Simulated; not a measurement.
# What Be2Si (model cell, started as cuprite) distorts into

Aim: this structure of Be2Si (model cell, started as cuprite) is to be tested for unstable modes, and one is followed downhill.

Main program and level: unnamed code; DFT PBEsol, scalar-relativistic, plane waves, PAW.

The structure was built from a prototype and need not be the compound's stable phase.

## 1. Set-up

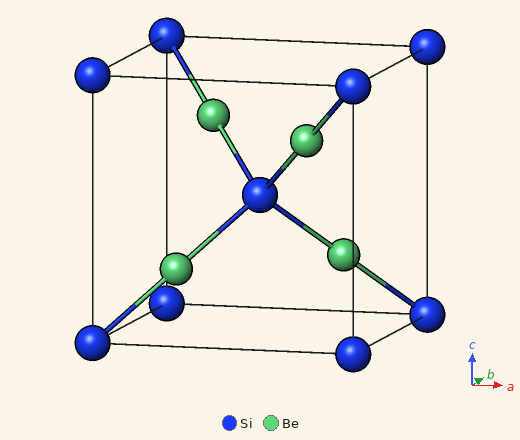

Start, viewed slightly off an axis; silicon blue, beryllium green. Bonds to atoms that aren't drawn are left out. Some periodic images of atoms are drawn too.

## 2. The dispersion

The cell comes from relaxations at this level that are not shown. Stability and thermal properties need the whole zone. Linear response on a 2×2×2 q mesh gives force constants as far as a supercell of that size would, and the tensors from the zone-centre run are typed in so that the long-range dipole term is interpolated apart.

The input, input.yaml:

```yaml
crystal:
  lattice:
    - [4.9245737558, 0.0, 0.0]
    - [0.0, 4.9245737558, 0.0]
    - [0.0, 0.0, 4.9245737558]
  atoms:
    - { symbol: Si, position: [0.0, 0.0, 0.0] }
    - { symbol: Si, position: [0.5, 0.5, 0.5] }
    - { symbol: Be, position: [0.25, 0.25, 0.25] }
    - { symbol: Be, position: [0.75, 0.75, 0.25] }
    - { symbol: Be, position: [0.75, 0.25, 0.75] }
    - { symbol: Be, position: [0.25, 0.75, 0.75] }
kpoints:
  mp_grid: { grid: [6, 6, 6] }
hamiltonian:
  xc: pbesol
scf:
  occupations: { method: fixed }
output:
  eigenvalues: true
phonons:
  method: dfpt
  qmesh: [2, 2, 2]
  temperatures: { t_max: 1000, t_step: 50 }
  qpath:
    path:
      - [[0.0, 0.0, 0.0], [0.0, 0.5, 0.0], [0.5, 0.5, 0.0], [0.0, 0.0, 0.0], [0.5, 0.5, 0.5], [0.0, 0.5, 0.0]]
      - [[0.5, 0.5, 0.5], [0.5, 0.5, 0.0]]
    npoints: 10
  non_analytic_term:
    high_frequency_dielectric_tensor: [[11.6237, 0.0, 0.0], [0.0, 11.6237, 0.0], [0.0, 0.0, 11.6237]]
    born_effective_charges:
      - { species: Si, tensor: [[-2.5916, 0.0, 0.0], [0.0, -2.5916, 0.0], [0.0, 0.0, -2.5916]] }
      - { species: Si, tensor: [[-2.5916, 0.0, 0.0], [0.0, -2.5916, 0.0], [0.0, 0.0, -2.5916]] }
      - { species: Be, tensor: [[1.2958, 0.5053, 0.5053], [0.5053, 1.2958, 0.5053], [0.5053, 0.5053, 1.2958]] }
      - { species: Be, tensor: [[1.2958, 0.5053, -0.5053], [0.5053, 1.2958, -0.5053], [-0.5053, -0.5053, 1.2958]] }
      - { species: Be, tensor: [[1.2958, -0.5053, 0.5053], [-0.5053, 1.2958, -0.5053], [0.5053, -0.5053, 1.2958]] }
      - { species: Be, tensor: [[1.2958, -0.5053, -0.5053], [-0.5053, 1.2958, 0.5053], [-0.5053, 0.5053, 1.2958]] }
    source: "zone-centre run at this cell"
```

Started as:

```console
dft run input.yaml --threads 8 --pin off --max-ram 14336MiB --backend cpu --events-out ev --progress --plain --runs-dir out
```

Numbers of over 12 decimals in the logs are rounded to 6 here.

Output:

```text
Warning: phonons: the dynamical matrix that this run interpolates holds no multipole term above the dipole-dipole one, and a site of this crystal is no centre of inversion, so its interpolated transverse optical and acoustic branches and sound speeds can stay off near Gamma, and the density of states and the thermodynamics with them. What a run solves at a wave vector of phonons.qpoints, Gamma apart, where the deck admits one, is free of this, and under fd what a larger phonons.supercell samples
Engine: dft, aarch64-unknown-linux-gnu
Pseudopotentials: kind: paw
Pseudopotential: Si, paw, valence charge 4, recommended cutoff 420 eV (normal), Si.paw
Pseudopotential: Be, paw, valence charge 2, recommended cutoff 420 eV (normal), Be.paw
Functional definition: PBEsol
  exchange = pbesol_x
  correlation = pbesol_c
Crystal: 6 atoms, lattice volume = 119.428 Å³
Basis set: ecut = 420 eV, 2325 PW (Γ), exchange–correlation on 72×72×72 points (8 copies of the dense FFT grid, shifted against one another)
Bands: 14, of which v1, the nominal top of the filled ones, is band 8 counted from 1 (7 counted from 0)
Symmetry: 48 space group operations
k-points: 20 of 216
Non-local potential: Si, projectors of the file, l = 0: 2, l = 1: 2, l = 2: 2
Non-local potential: Be, projectors of the file, l = 0: 2, l = 1: 2, l = 2: 1
PAW form: soft (Blöchl's): semilocal exchange-correlation on the pseudo side does not see the compensation charge
PAW frozen core: Si, regenerated for the run's functional, and the local potential with it (the file was generated under x = pbe(κ = 0.804, μ = 0.219515), c = pbe(β = 0.066725))
PAW frozen core: Be, regenerated for the run's functional, and the local potential with it (the file was generated under x = pbe(κ = 0.804, μ = 0.219515), c = pbe(β = 0.066725))
PAW one-centre angular grid: Si, 110 points (default); XC on 64 Gauss nodes
PAW one-centre angular grid: Be, 110 points (default); XC on 64 Gauss nodes
Initial density: superposition of atomic densities (neutral atoms: chi_scale 0, normalization atom), corrected by the library's trained network
Initial wavefunctions: pseudopotential atomic-orbital guess
Functional: x = pbesol(κ = 0.804, μ = 0.123457), c = pbesol(β = 0.046)
SCF iter   1: F=—  HF=-1598.240014 eV  |F-HF|=—  |Δ(HF+E_count)|=         —  Δρ=3.52e-3  dr2=2.89e-2  ethr=1.77e-3  ⟨swp⟩=5.0  Hψ=1592  notcnv=0  defer=63
preconditioner: auto → Resta (q_TF=auto, 1.952 Å⁻¹)  ε∞=6.0  [insulator: Δε(μ)=0.257 eV  Ē_g=6.091 eV  n_scr=18 (ndim 8)  ℏωp=13.6 eV  f_vac=0.000  ε∞_Penn≈6.0]
SCF iter   2: F=—  HF=-1598.233646 eV  |F-HF|=—  |Δ(HF+E_count)|=   6.37e-3  Δρ=1.69e-3  dr2=6.49e-3  ethr=1.81e-4  ⟨swp⟩=1.4  Hψ=455  notcnv=0  defer=61
SCF iter   3: F=—  HF=-1598.232027 eV  |F-HF|=—  |Δ(HF+E_count)|=   1.62e-3  Δρ=2.98e-4  dr2=1.89e-4  ethr=4.06e-5  ⟨swp⟩=3.0  Hψ=449  notcnv=0  defer=77
SCF iter   4: F=—  HF=-1598.232025 eV  |F-HF|=—  |Δ(HF+E_count)|=   1.71e-6  Δρ=7.02e-5  dr2=4.22e-6  ethr=1.18e-6  ⟨swp⟩=2.1  Hψ=408  notcnv=0  defer=61
SCF iter   5: F=—  HF=-1598.232025 eV  |F-HF|=—  |Δ(HF+E_count)|=   5.00e-7  Δρ=5.29e-6  dr2=2.86e-8  ethr=2.64e-8  ⟨swp⟩=2.7  Hψ=435  notcnv=0  defer=40
SCF iter   6: F=—  HF=-1598.232029 eV  |F-HF|=—  |Δ(HF+E_count)|=   3.21e-6  Δρ=4.84e-7  dr2=3.87e-10  ethr=1.79e-10  ⟨swp⟩=2.0  Hψ=404  notcnv=0  defer=34
SCF iter   7: F=-1598.232029 eV  HF=-1598.232029 eV  |F-HF|=1.36e-12  |Δ(HF+E_count)|=  1.98e-11  Δρ=6.32e-8  dr2=7.18e-12  ethr=1.00e-12  ⟨swp⟩=10.2  Hψ=2216  notcnv=0
SCF 1 converged in 7 iterations: F = -1598.232029 eV  dr2 = 7.18e-12
  greatest PAW one-centre occupation: 0.650 electrons in one spin orbital (limit 2), on the Si atom at site 1 (counted from 0), in its partial waves of l = 0
NSCF: frozen V_eff on 20 k-points
NSCF: frozen V_eff on 68 k-points
DFPT response loops at q = (0, 0, 0) (fractional): preconditioner auto → Resta (q_TF=auto, 1.952 Å⁻¹)  ε∞=13.7 (no band partly filled); β = 1.00, the filter's whole step (`scf.mixing.beta` (0.50) is not read by the response loops at its default; to damp them type it under 1.00, their step now; it binds the ground state too); Broyden in place of MSR1
NSCF: frozen V_eff on 224 k-points
DFPT response loops at q = (0, 0, -0.5) (fractional): mixed as the last ones told, above
NSCF: frozen V_eff on 224 k-points
DFPT response loops at q = (0, -0.5, -0.5) (fractional): mixed as the last ones told, above
NSCF: frozen V_eff on 136 k-points
DFPT response loops at q = (-0.5, -0.5, -0.5) (fractional): mixed as the last ones told, above
SCF converged after 7 iterations
Free energy (F): -1598.232029 eV
Harris-Foulkes:  -1598.232029 eV  (|F-HF|=1.36e-12)
Internal energy: -1598.232029 eV  (E = F + TS)
E sigma→0 (E₀):  -1598.232029 eV
Fermi energy:    1.719952 eV
--- Per-component energies (eV) ---
  E_band       = -15.971855
  E_kinetic    = 142.715120
  E_local      = -133.398349  (includes V_loc(G=0)·N_el)
  E_nonlocal   = 75.716538
  E_hartree    = 36.886750
  E_xc         = -177.859645
  E_vxc        = -163.896185  (∫ρ·V_xc dr)
  E_paw        = -1227.364739  (= ΣΔE_a)
  E_vpaw       = -10.882513  (= ΣTr[D̂ρ^β])
  E_aug_tail   = 0.000010  (compensation charges beyond the density's cutoff)
  E_ewald      = -315.028960
  E_core_change = 0.101247  (= ΣΔE_core)
  E_smearing   = -0.000000  (= −TS)
  E_closure    = 0.000000  (closes the sum)
  Σ components = -1598.232029   (vs F -1598.232029, Δ=0.00e0)
--- Band table (eV; the first three rows and the last of 20) ---
  k-point 0: bands = [... 4 lower, 0.1946, 1.7200, 1.7200, 1.7200, 2.0405, 2.0405, 5.2182, 6.6462, ... 2 higher]
  k-point 1: bands = [... 4 lower, 0.2856, 1.2261, 1.6387, 1.6387, 2.2011, 2.9213, 5.7841, 5.8088, ... 2 higher]
  k-point 2: bands = [... 4 lower, 0.5352, 0.5352, 1.3932, 1.3932, 2.6805, 4.4772, 4.5446, 5.8706, ... 2 higher]
  k-point 19: bands = [... 4 lower, -0.5706, -0.3864, -0.3864, -0.3864, 5.0001, 5.0001, 5.0001, 7.5425, ... 2 higher]
--- Phonons (Γ-DFPT): 2 representative perturbations + reference (Σ response iterations 6) ---
  ASR residual: 2.939e-5 → 0.000e0 eV/Å²; symmetrization residual: 3.785e-8 eV/Å²
  ASR residual per site (eV/Å²): 2.94e-5 2.94e-5 4.69e-6 4.69e-6 4.69e-6 4.69e-6
  Γ frequencies (cm⁻¹): -91.47 -91.47 -91.47 -82.61 -82.61 -82.61 0.00 0.00 0.00 289.03 289.03 318.36 318.36 318.36 734.44 769.45 769.45 769.45
--- Phonons (arbitrary-q DFPT): 4 irreducible q on the 2×2×2 mesh ---
  q = [0.0000, 0.0000, 0.0000] (star 1, of the zone-centre solve; hermiticity 7.16e-9, symmetrization 3.02e-14): -91.47 -91.47 -91.47 -82.61 -82.61 -82.61 0.00 0.00 0.00 289.03 289.03 318.36 318.36 318.36 734.44 769.45 769.45 769.45
  q = [0.0000, 0.0000, -0.5000] (star 3, 4 solved perturbations in 284 linear systems a pass and spin channel, the states on 112 of 216 k-point pairs; hermiticity 1.44e-8, symmetrization 4.14e-15): -79.70 -79.70 -51.35 -51.35 65.95 65.95 114.29 114.29 172.56 172.56 228.97 228.97 322.33 322.33 766.92 766.92 768.35 768.35
  q = [0.0000, -0.5000, -0.5000] (star 3, 4 solved perturbations in 284 linear systems a pass and spin channel, the states on 112 of 216 k-point pairs; hermiticity 1.88e-8, symmetrization 1.91e-15): -85.25 -85.25 -64.62 -64.62 -19.62 -19.62 70.03 70.03 178.51 178.51 239.31 239.31 341.48 341.48 764.54 764.54 770.56 770.56
  q = [-0.5000, -0.5000, -0.5000] (star 1, 2 solved perturbations in 108 linear systems a pass and spin channel, the states on 68 of 216 k-point pairs; hermiticity 4.76e-9, symmetrization 3.56e-14): -96.74 -96.74 -96.74 -42.68 -42.68 -42.68 105.91 105.91 137.31 137.31 137.31 319.54 319.54 319.54 731.21 774.11 774.11 774.11
  sum rule: each row above includes the acoustic sum rule's correction from the zone centre's row sums; it moved no ω² by more than (0.57 cm⁻¹)²
  mesh force constants: q→R imaginary residual 1.98e-17; ASR residual 2.939e-5 → 0.000e0 eV/Å²; symmetrization residual 7.994e-15 eV/Å²
  interpolated dispersion: 63 rows × 18 modes
  density of states and harmonic sums: on the 14×14×14 q-mesh, interpolated from the force constants of a 2×2×2 supercell (with the dipole–dipole term of supplied tensors)
  largest difference from the sums on the solved wave vectors: F 1.91e-1 eV, S 2.39e-4 and C_V 4.77e-5 eV/K
  zero-point energy: 0.295278 eV/cell   skipped modes (ω ≤ 0): 619, of them read as no rigid motion or as one in doubt: 616 (5.071e0 modes/cell left out, lowest -105.32 cm⁻¹)   left out of the sums: 2.82e-1 of the cell's modes: C_V's classical limit lies that fraction below 3 k_B per atom; for a crystal, a wire or a layer, F and S can be off by more, and a phonons.interpolated_qmesh denser along its periods is the remedy for the sampling
```

It took 14 s on 8 threads of Arm Neoverse V2, shared host; peak memory 0.83 GiB.

Numbers from this step:

| Item | Value |
| --- | --- |
| gap on the k-mesh | 0.3206 eV |
| volume per atom | 19.90 Å³ |
| sum-rule residual before enforcement | 2.94e-5 eV/Å² |
| lowest frequency on the path | -105.8 cm⁻¹ |
| point group | m-3m |
| highest frequency on the path or at a solved wavevector | 797.1 cm⁻¹ |
| highest optical mode at the zone centre (no LO-TO term) | 769.5 cm⁻¹ |
| lowest optical zone-centre mode | -91.47 cm⁻¹ |
| lowest mode on the q mesh (acoustic modes at Γ apart) | -96.74 cm⁻¹ |

Frequencies (cm⁻¹) solved at each irreducible wavevector; negative means imaginary. Frequencies by wavevector, by row:

| q in reciprocal lattice units | star | mode 1 | mode 2 | mode 3 | mode 4 | mode 16 | mode 17 | mode 18 |
| --- | --- | --- | --- | --- | --- | --- | --- | --- |
| 0 0 0 | 1 | -91.5 | -91.5 | -91.5 | -82.6 | 769.5 | 769.5 | 769.5 |
| 0 0 -0.5 | 3 | -79.7 | -79.7 | -51.4 | -51.4 | 766.9 | 768.4 | 768.4 |
| 0 -0.5 -0.5 | 3 | -85.2 | -85.2 | -64.6 | -64.6 | 764.5 | 770.6 | 770.6 |
| -0.5 -0.5 -0.5 | 1 | -96.7 | -96.7 | -96.7 | -42.7 | 774.1 | 774.1 | 774.1 |

Interpolated from a 2×2×2 q mesh, with the LO-TO term (at Γ the limit along the path; where Γ stands inside the path, tables give the limit on arrival). The phonon branches at the labelled points (cm⁻¹):

| point | branch 1 | branch 2 | branch 3 | branch 4 | branch 15 | branch 16 | branch 17 | branch 18 |
| --- | --- | --- | --- | --- | --- | --- | --- | --- |
| Γ | -92 | -92 | -83 | -83 | 734 | 770 | 770 | 797 |
| X | -80 | -80 | -51 | -51 | 767 | 767 | 768 | 768 |
| M | -85 | -85 | -65 | -65 | 764 | 764 | 771 | 771 |
| Γ | -92 | -92 | -83 | -83 | 734 | 770 | 770 | 797 |
| R | -97 | -97 | -97 | -43 | 731 | 774 | 774 | 774 |
| X | -80 | -80 | -51 | -51 | 767 | 767 | 768 | 768 |
| jump to R | -97 | -97 | -97 | -43 | 731 | 774 | 774 | 774 |
| M | -85 | -85 | -65 | -65 | 764 | 764 | 771 | 771 |

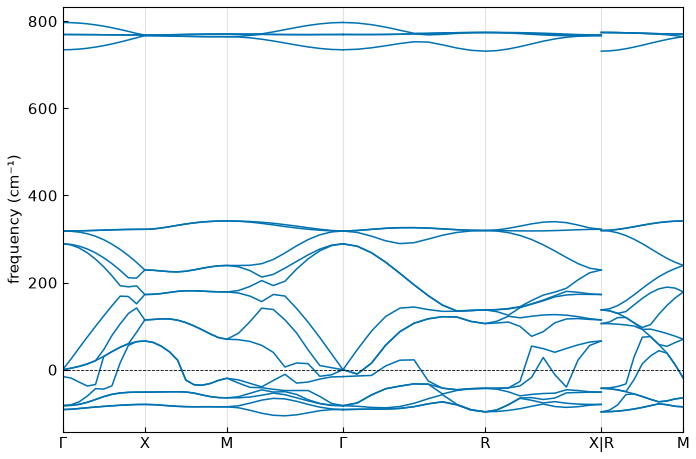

Phonon branches along the path.

Symmetry leaves 4 wavevectors to solve. The lowest mode among them, the acoustic zeros apart, lies at q = (-0.5, -0.5, -0.5) and is imaginary, 96.7i cm⁻¹, so the energy falls along it. Between them the interpolated path dips to 106i cm⁻¹.

## 3. The mode frozen in, largest atomic shift 0 Å

The mode followed lies at Γ with frequency 91.5i cm⁻¹ and is 3-fold degenerate, one of the unstable modes though not the softest. At small amplitude the distorted cell has space group no. 160 by a symmetry search on the positions. The undistorted cell that holds it gives the zero of energy on the same k mesh.

input.yaml, the sections that differ from step 2:

```yaml
scf:
  occupations: { method: gaussian, width: 0.02 }
output:
  forces: true
  stress: true
  eigenvalues: true
# crystal, kpoints, hamiltonian: as in step 2
# phonons: removed
```

Output:

```text
[...]
Crystal: 6 atoms, lattice volume = 119.428 Å³
Basis set: ecut = 420 eV, 2325 PW (Γ), exchange–correlation on 72×72×72 points (8 copies of the dense FFT grid, shifted against one another)
Bands: 14, of which v1, the nominal top of the filled ones, is band 8 counted from 1 (7 counted from 0)
Symmetry: 48 space group operations
[...]
k-points: 20 of 216
[...]
k-point 0: bands = [... 4 lower, 0.1946, 1.7200, 1.7200, 1.7200, 2.0405, 2.0405, 5.2182, 6.6462, ... 1 higher]
  k-point 1: bands = [... 4 lower, 0.2856, 1.2261, 1.6387, 1.6387, 2.2011, 2.9213, 5.7841, 5.8088, ... 1 higher]
  k-point 2: bands = [... 4 lower, 0.5352, 0.5352, 1.3933, 1.3933, 2.6805, 4.4772, 4.5446, 5.8706, ... 1 higher]
  k-point 19: bands = [... 4 lower, -0.5706, -0.3864, -0.3864, -0.3864, 5.0001, 5.0001, 5.0001, 7.5425, ... 1 higher]
[key lines of the parts left out:]
SCF converged after 6 iterations
Free energy (F): -1598.232029 eV
Fermi energy:    1.880486 eV
P = ⅓ Tr σ = 0.0074 GPa (0.074 kbar)
```

Elapsed: 0.46 s, on 8 threads; peak memory 0.43 GiB.

Numbers from this step:

| Quantity | Value |
| --- | --- |
| pressure | 0.007410 GPa |
| gap on the k-mesh | 0.3205 eV |
| energy from the undistorted cell | 0 meV/atom |

At this level the gap is 0.32 eV on the k-mesh of the self-consistent run, which can miss the band edges.

## 4. The mode frozen in, largest atomic shift 0.32 Å

The atoms are moved along the unstable eigenvector, the largest shift by 0.32 Å, with the cell fixed.

input.yaml, the sections that differ from step 3:

```yaml
crystal:
  lattice:
    - [4.9245737558, 0.0, 0.0]
    - [0.0, 4.9245737558, 0.0]
    - [0.0, 0.0, 4.9245737558]
  atoms:
    - { symbol: Si, position: [-0.0138605727, -0.0138605727, 0.0138605727] }
    - { symbol: Si, position: [0.4861394273, 0.4861394273, 0.5138605727] }
    - { symbol: Be, position: [0.271597108, 0.271597108, 0.1926452979] }
    - { symbol: Be, position: [0.735839514, 0.735839514, 0.264160486] }
    - { symbol: Be, position: [0.8073547021, 0.271597108, 0.728402892] }
    - { symbol: Be, position: [0.271597108, 0.8073547021, 0.728402892] }
# kpoints, hamiltonian, scf, output: as in step 3
```

Output:

```text
[...]
Crystal: 6 atoms, lattice volume = 119.428 Å³
Basis set: ecut = 420 eV, 2325 PW (Γ), exchange–correlation on 72×72×72 points (8 copies of the dense FFT grid, shifted against one another)
Bands: 14, of which v1, the nominal top of the filled ones, is band 8 counted from 1 (7 counted from 0)
Symmetry: 6 space group operations
[...]
k-points: 32 of 216 (time reversal used)
[...]
k-point 0: bands = [... 4 lower, 0.2298, 1.9118, 1.9731, 1.9731, 2.0471, 2.0471, 4.9674, 6.6582, ... 2 higher]
  k-point 1: bands = [... 4 lower, 0.3222, 1.4007, 1.8361, 1.8857, 2.2026, 2.9416, 5.4930, 5.8012, ... 2 higher]
  k-point 2: bands = [... 4 lower, 0.5687, 0.6984, 1.5339, 1.6251, 2.6763, 4.4815, 4.5304, 5.7437, ... 2 higher]
  k-point 31: bands = [... 4 lower, -0.5787, -0.3868, -0.2564, -0.2564, 5.1065, 5.3237, 5.3237, 7.4996, ... 2 higher]
[key lines of the parts left out:]
SCF converged after 6 iterations
Free energy (F): -1598.255310 eV
Fermi energy:    2.010119 eV
P = ⅓ Tr σ = -2.8074 GPa (-28.074 kbar)
```

Run time: 0.74 s. Hardware: 8 threads; peak memory 0.4 GiB; 4.6 s of CPU time.

This step gave:

```yaml
pressure: -2.807 GPa
gap_on_the_k_mesh: 0.07398 eV
energy_from_the_undistorted_cell: -3.88 meV/atom
```

The energy, extrapolated to zero smearing, is -3.88 meV/atom against the undistorted cell.

The run ends at a pressure of -2.81 GPa, with forces up to 0.43 eV/Å.

## 5. Energy along the mode, all amplitudes (two of the runs are shown above)

An imaginary frequency means negative curvature, so the energy should fall and then rise again as anharmonic terms take over.

This step gave:

- depth at the lowest point sampled: 3.88 meV/atom
- largest atomic shift at that point: 0.32 Å

The energy from the parent by largest atomic shift:

```
largest atomic shift (Å)  energy from the parent (meV/atom)
                   0.000                                  0
                   0.040                             -0.146
                   0.080                             -0.565
                   0.140                              -1.58
                   0.220                              -3.11
                   0.320                              -3.88
                   0.450                             -0.563
                   0.600                               10.9
```

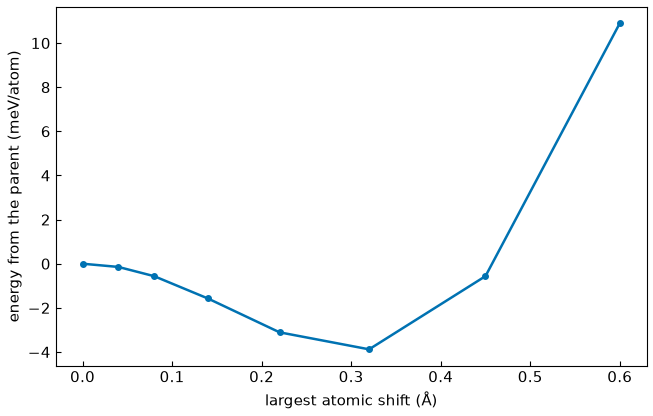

Energy from the parent, plotted against largest atomic shift.

Displacement at unit largest shift by atom:

| atom | x (Å) | y (Å) | z (Å) | size |
| --- | --- | --- | --- | --- |
| Si1 | -0.21 | -0.21 | 0.21 | 0.37 |
| Si2 | -0.21 | -0.21 | 0.21 | 0.37 |
| Be3 | 0.33 | 0.33 | -0.88 | 1.00 |
| Be4 | -0.22 | -0.22 | 0.22 | 0.38 |
| Be5 | 0.88 | 0.33 | -0.33 | 1.00 |
| Be6 | 0.33 | 0.88 | -0.33 | 1.00 |

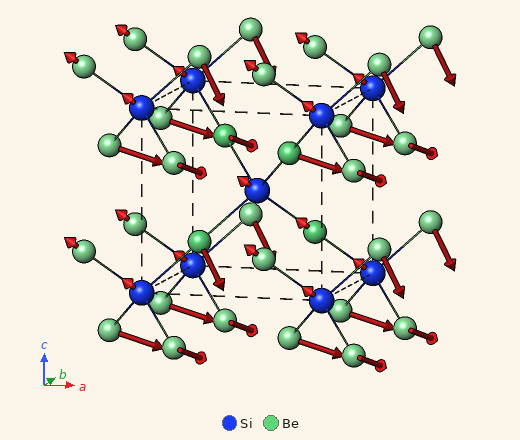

Displacement at unit largest shift as arrows, the longest 1.00 Å. Some periodic images of atoms are drawn too.

The lowest of the steps tried is at 0.32 Å, 3.88 meV/atom below the parent; the bottom of the well need not coincide with a step.

(Continued in part 2 of 3.)

[Logs are printed without paths, hosts, clocks, repeated set-up lines and the standing remarks that a program may print on its own settings, such as how far it seeks lower states.]

[Hosts, paths, dates, database ids (printed as entryN), source tags and the programs' standing remarks are cut or masked in the printed files.]
